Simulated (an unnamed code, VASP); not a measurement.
# BiSb: VASP beside the unnamed code, part 2 of 2

Wanted: the spread between two codes on one cell, functional and k mesh. The cell is generated by rule, not measured, and may not be a known phase. The cell is taken from a series of VASP runs on this material, whose earlier steps may have relaxed, scaled or displaced it; both programs get it as it stands. Valence electrons are named where the data sets of a main pair hold unlike numbers.

VASP 6.6.1 and the unnamed code.

So far. Step 2 (VASP: band structure, PBE, spin-orbit coupling): The run ends at a pressure of 9.37 GPa.

The structure was built from a prototype and need not be the compound's stable phase.

**3. The unnamed code: band structure, PBE, spin-orbit coupling**

Level of this step: the unnamed code beside VASP: Kohn-Sham DFT, plane waves, PBE, spin-orbit coupling (unnamed code).

The unnamed code runs on its fully relativistic PAW (standard-fr) files.

The same cell, functional, mesh and smearing now go to the unnamed code, which takes its cutoff from its data sets.

The input, input.yaml:

```yaml
crystal:
  lattice:
    - [0.0, 3.34863, 3.34863]
    - [3.34863, 0.0, 3.34863]
    - [3.34863, 3.34863, 0.0]
  atoms:
    - { symbol: Sb, position: [0.0, 0.0, 0.0] }
    - { symbol: Bi, position: [0.25, 0.25, 0.25] }
hamiltonian:
  xc: pbe
  pseudopotentials: { kind: paw_fr }
magnetization:
  noncollinear: true
  spin_orbit: true
kpoints:
  mp_grid: { grid: [8, 8, 8] }
  band_path:
    path:
      - [0.0, 0.0, 0.0]
      - [0.16667, 0.0, 0.16667]
      - [0.33333, 0.0, 0.33333]
      - [0.5, 0.0, 0.5]
      - [0.5, 0.08333, 0.58333]
      - [0.5, 0.18333, 0.68333]
      - [0.5, 0.25, 0.75]
      - [0.45, 0.3, 0.75]
      - [0.40833, 0.34167, 0.75]
      - [0.35, 0.35, 0.7]
      - [0.225, 0.225, 0.45]
      - [0.075, 0.075, 0.15]
      - [0.03333, 0.03333, 0.03333]
      - [0.23333, 0.23333, 0.23333]
      - [0.4, 0.4, 0.4]
      - [0.51667, 0.46667, 0.51667]
      - [0.55833, 0.38333, 0.55833]
      - [0.60833, 0.28333, 0.60833]
      - [0.60833, 0.25, 0.64167]
      - [0.55833, 0.25, 0.69167]
      - [0.51667, 0.25, 0.73333]
      - [0.5, 0.3, 0.7]
      - [0.5, 0.38333, 0.61667]
      - [0.5, 0.48333, 0.51667]
      - [0.475, 0.475, 0.55]
      - [0.425, 0.425, 0.65]
      - [0.38333, 0.38333, 0.73333]
      - [0.59167, 0.18333, 0.59167]
      - [0.55, 0.1, 0.55]
      - [0.5, 0.0, 0.5]
    npoints: 1
scf:
  occupations: { method: gaussian, width: 0.02 }
  n_extra_bands: 14
output:
  forces: true
  stress: true
  eigenvalues: true
```

On the command line:

```bash
dft run input.yaml --threads 2 --pin off --max-ram 4608MiB --backend cpu --events-out ev --progress --plain --runs-dir out
```

Numbers of over 12 decimals in the logs are rounded to 6 here.

What it wrote:

```text
scf.n_extra_bands = 14 over 30 filled bands (N_el = 30.0): the run solves 44 bands
Engine: dft, aarch64-unknown-linux-gnu
Pseudopotentials: kind: paw_fr
Pseudopotential: Sb, paw_fr, valence charge 15, recommended cutoff 420 eV (normal), Sb.paw#standard-fr
Pseudopotential: Bi, paw_fr, valence charge 15, recommended cutoff 420 eV (normal), Bi.paw#standard-fr
Functional definition: PBE
  parameter kappa = 0.804
  parameter beta = 0.066725
  exchange = pbe_x(kappa = kappa, mu = beta*pi^2/3)
  correlation = pbe_c(beta = beta)
non-collinear run that drives no moment, with spin-orbit: no starting moment large enough to seed its density (crystal.atoms[].spin), no starting occupations that ask for one, no magnetisation constraint and no magnetic field, so the semilocal B_xc is pinned to zero
Crystal: 2 atoms, lattice volume = 75.099 Å³
Basis set: ecut = 420 eV, 1459 PW (Γ), exchange–correlation on 64×64×64 points (8 copies of the dense FFT grid, shifted against one another)
Bands: 44, of which v1, the nominal top of the filled ones, is band 30 counted from 1 (29 counted from 0)
Symmetry: 24 space group operations + 24 with time reversal
Magnetic group: BNS 216.75 (UNI 1577), of the structure as read, at distance tolerance 4.2e-5 Å
k-points: 29 of 512 (time reversal used)
Projection manifold: j_resolved (fully-relativistic pseudo-atomic orbitals)
Non-local potential: Sb, projectors of the file, l = 0: 2, l = 1: 4, l = 2: 4, l = 3: 4
Non-local potential: Bi, projectors of the file, l = 0: 2, l = 1: 4, l = 2: 4, l = 3: 4
PAW form: soft (Blöchl's): semilocal exchange-correlation on the pseudo side does not see the compensation charge
PAW one-centre angular grid: Sb, 590 points (default); XC on 96 Gauss nodes
PAW one-centre angular grid: Bi, 590 points (default); XC on 96 Gauss nodes
Initial density: superposition of atomic densities (chi_scale 0.1, normalization cell, long waves kept (reshape's long-wave potential 0.00 eV rms))
Initial wavefunctions: pseudopotential atomic-orbital guess
Functional: x = pbe(κ = 0.804, μ = 0.219515), c = pbe(β = 0.066725)
SCF iter   1: F=—  HF=-18924.483548 eV  |F-HF|=—  |Δ(HF+E_count)|=         —  Δρ=1.24e-2  dr2=1.65e-1  dr2_m=0.00e0 (ungated)  ethr=3.10e-3  |M|=0.00e0 ∫|m|=0.00e0 μB  |m|>n=0.0e0 m-floor=0.0e0 τ_xc=0.0e0  β_m=0.30  ⟨swp⟩=8.2  Hψ=6776  notcnv=0  defer=64
preconditioner: auto → Kerker (q_TF=auto, 2.341 Å⁻¹)  [metal: Δε(μ)=0.009 eV  Ē_g=10.809 eV  σ=0.020 eV  W_gap=0.25  n_scr=14 (ndim 8)  ℏωp=13.6 eV  f_vac=0.046  D(μ)=4.35/eV (n_scr^D=50)]
spin=Noncollinear: Kerker preconditioning applied to the charge; magnetization (m_x, m_y, m_z) channels mix plain (no charge-response kernel on spin).
SCF iter   2: F=—  HF=-18924.472146 eV  |F-HF|=—  |Δ(HF+E_count)|=   1.14e-2  Δρ=1.02e-2  dr2=1.17e-1  dr2_m=0.00e0 (ungated)  ethr=5.51e-4  |M|=0.00e0 ∫|m|=0.00e0 μB  |m|>n=0.0e0 m-floor=0.0e0 τ_xc=0.0e0  β_m=0.47  ⟨swp⟩=1.0  Hψ=1513  notcnv=0  defer=157
SCF iter   3: F=—  HF=-18924.446070 eV  |F-HF|=—  |Δ(HF+E_count)|=   2.61e-2  Δρ=2.70e-3  dr2=1.32e-2  dr2_m=0.00e0 (ungated)  ethr=3.92e-4  |M|=0.00e0 ∫|m|=0.00e0 μB  |m|>n=0.0e0 m-floor=0.0e0 τ_xc=0.0e0  β_m=0.66  ⟨swp⟩=2.1  Hψ=1301  notcnv=0  defer=183
SCF iter   4: F=—  HF=-18924.443562 eV  |F-HF|=—  |Δ(HF+E_count)|=   2.51e-3  Δρ=1.25e-3  dr2=2.28e-3  dr2_m=0.00e0 (ungated)  ethr=4.40e-5  |M|=0.00e0 ∫|m|=0.00e0 μB  |m|>n=0.0e0 m-floor=0.0e0 τ_xc=0.0e0  β_m=0.83  ⟨swp⟩=2.1  Hψ=1449  notcnv=0  defer=222
SCF iter   5: F=—  HF=-18924.444782 eV  |F-HF|=—  |Δ(HF+E_count)|=   1.22e-3  Δρ=5.92e-4  dr2=3.96e-4  dr2_m=0.00e0 (ungated)  ethr=7.58e-6  |M|=0.00e0 ∫|m|=0.00e0 μB  |m|>n=0.0e0 m-floor=0.0e0 τ_xc=0.0e0  β_m=0.92  ⟨swp⟩=3.0  Hψ=1810  notcnv=0  defer=222
SCF iter   6: F=—  HF=-18924.445004 eV  |F-HF|=—  |Δ(HF+E_count)|=   2.22e-4  Δρ=2.00e-4  dr2=2.53e-5  dr2_m=0.00e0 (ungated)  ethr=1.32e-6  |M|=0.00e0 ∫|m|=0.00e0 μB  |m|>n=0.0e0 m-floor=0.0e0 τ_xc=0.0e0  β_m=0.93  ⟨swp⟩=2.0  Hψ=1447  notcnv=0  defer=222
SCF iter   7: F=—  HF=-18924.445070 eV  |F-HF|=—  |Δ(HF+E_count)|=   6.62e-5  Δρ=3.91e-5  dr2=1.36e-6  dr2_m=0.00e0 (ungated)  ethr=8.45e-8  |M|=0.00e0 ∫|m|=0.00e0 μB  |m|>n=0.0e0 m-floor=0.0e0 τ_xc=0.0e0  β_m=0.97  ⟨swp⟩=2.0  Hψ=2019  notcnv=0  defer=222
SCF iter   8: F=—  HF=-18924.445076 eV  |F-HF|=—  |Δ(HF+E_count)|=   5.77e-6  Δρ=1.13e-5  dr2=1.45e-7  dr2_m=0.00e0 (ungated)  ethr=4.52e-9  |M|=0.00e0 ∫|m|=0.00e0 μB  |m|>n=0.0e0 m-floor=0.0e0 τ_xc=0.0e0  β_m=0.98  ⟨swp⟩=2.2  Hψ=1379  notcnv=0  defer=222
SCF iter   9: F=-18924.445076 eV  HF=-18924.445076 eV  |F-HF|=2.57e-8  |Δ(HF+E_count)|=   4.08e-7  Δρ=3.53e-6  dr2=2.30e-8  dr2_m=0.00e0 (ungated)  ethr=3.33e-10  |M|=0.00e0 ∫|m|=0.00e0 μB  |m|>n=0.0e0 m-floor=0.0e0 τ_xc=0.0e0  ⟨swp⟩=13.1  Hψ=6501  notcnv=0
SCF 1 converged in 9 iterations: F = -18924.445076 eV  dr2 = 2.30e-8
  greatest PAW one-centre occupation: 0.995 electrons in one spin orbital (limit 2), on the Sb atom at site 0 (counted from 0), in its partial waves of l = 2
NSCF: frozen V_eff on 30 k-points
SCF converged after 9 iterations
Magnetization: |M| = 0.0000 μB,  M = (+0.0000, +0.0000, +0.0000) μB
Absolute magnetization: 0.0000 μB (∫|m|)
  site 0: m = (+0.0000, +0.0000, +0.0000) μB, |m| = 0.0000 μB  (R = 1.20 Å)
  site 1: m = (+0.0000, +0.0000, +0.0000) μB, |m| = 0.0000 μB  (R = 1.20 Å)
Free energy (F): -18924.445076 eV
Harris-Foulkes:  -18924.445076 eV  (|F-HF|=2.57e-8)
Internal energy: -18924.444422 eV  (E = F + TS)
E sigma→0 (E₀):  -18924.444749 eV
Entropy (-TS):   -0.000654 eV (-0.327 meV/atom)
Fermi energy:    8.156454 eV
--- Per-component energies (eV) ---
  E_band       = -328.375005
  E_kinetic    = 514.544281
  E_local      = -3619.716709  (includes V_loc(G=0)·N_el)
  E_nonlocal   = 923.027774
  E_hartree    = 1438.388906
  E_xc         = -291.854543
  E_vxc        = -242.804055  (∫ρ·V_xc dr)
  E_paw        = -15282.873113  (= ΣΔE_a)
  E_vpaw       = -780.205351  (= ΣTr[D̂ρ^β])
  E_aug_tail   = -0.000376  (compensation charges beyond the density's cutoff)
  E_ewald      = -2605.960642
  E_smearing   = -0.000654  (= −TS)
  E_closure    = -0.000000  (closes the sum)
  Σ components = -18924.445076   (vs F -18924.445076, Δ=0.00e0)
--- Forces (eV/Å), atoms counted from 1 ---
  atom   1  Sb    -0.00000000     0.00000000    -0.00000000
  atom   2  Bi     0.00000000    -0.00000000     0.00000000
  max |Σ_I F_I| component: 2.59e-16 eV/Å
--- Stress (GPa, compression-positive) ---
        9.391727       0.000000      -0.000000
       -0.000000       9.391727       0.000000
       -0.000000       0.000000       9.391727
  P = ⅓ Tr σ = 9.3917 GPa (93.917 kbar)
--- Band table (eV; the first three rows and the last of 29) ---
  k-point 0: bands = [... 26 lower, 6.9186, 6.9186, 6.9186, 6.9186, 8.0713, 8.0713, 9.2775, 9.2775, ... 10 higher]
  k-point 1: bands = [... 26 lower, 6.5896, 6.5896, 6.6973, 6.7056, 8.5741, 8.5741, 9.4887, 9.4887, ... 10 higher]
  k-point 2: bands = [... 26 lower, 6.1473, 6.1473, 6.3084, 6.3183, 9.1935, 9.1935, 10.0598, 10.0741, ... 10 higher]
  k-point 28: bands = [... 26 lower, 4.0839, 4.3022, 8.7031, 8.7154, 9.1510, 10.1485, 10.7660, 10.9806, ... 10 higher]
```

Run time: 24 s. Hardware: 2 threads of Arm Neoverse V2, shared host; peak memory 0.61 GiB; 46 s of CPU time.

**4. Comparison**

Known differences besides the potentials themselves: spin-orbit coupling enters by fully relativistic files in the unnamed code and inside the spheres in VASP; the data sets hold 30 valence electrons in the unnamed code (on its fully relativistic PAW (standard-fr) files) and 20 in VASP; the cutoff is 420 eV in the unnamed code and 400 eV in VASP. Total energies have different zeros and are not compared.

Both answers:

```csv
quantity,unnamed code,VASP,difference
pressure (GPa),9.39,9.37,+0.02
```

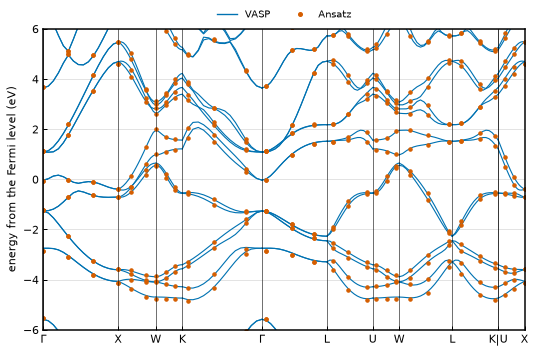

Bands from VASP (lines) and levels from the unnamed code (dots). Dots without a line are higher empty bands that the VASP plot leaves out.

Levels from 3 eV below to 2 eV above the Fermi level differ by 32 meV r.m.s. and 101 meV at most; each VASP level is matched to the nearest of the unnamed code, which flatters the figure a little. The unnamed code's pressure holds a Pulay correction of 0.03 GPa; VASP's holds none.

**5. What came out**

* r.m.s. difference of levels near the Fermi level (band structure, PBE, spin-orbit coupling): 32 meV

The r.m.s. difference of levels near the Fermi level is 32 meV (band structure, PBE, spin-orbit coupling), within the 80 meV picked in this series as the mark of a large difference. The data sets hold unlike numbers of valence electrons (30 in the unnamed code and 20 in VASP), so part of the differences comes from the potentials. 1 further run of this series is not shown here. How closely two codes agree says nothing of how well the functional describes the real material.

[Lines on the potential files, build, host, timing and source positions are cut from VASP's logs without a mark.]

[Logs are printed without paths, hosts, clocks, repeated set-up lines and the standing remarks that a program may print on its own settings, such as how far it seeks lower states.]

[Hosts, paths, dates, database ids (printed as entryN), source tags and the programs' standing remarks are cut or masked in the printed files.]
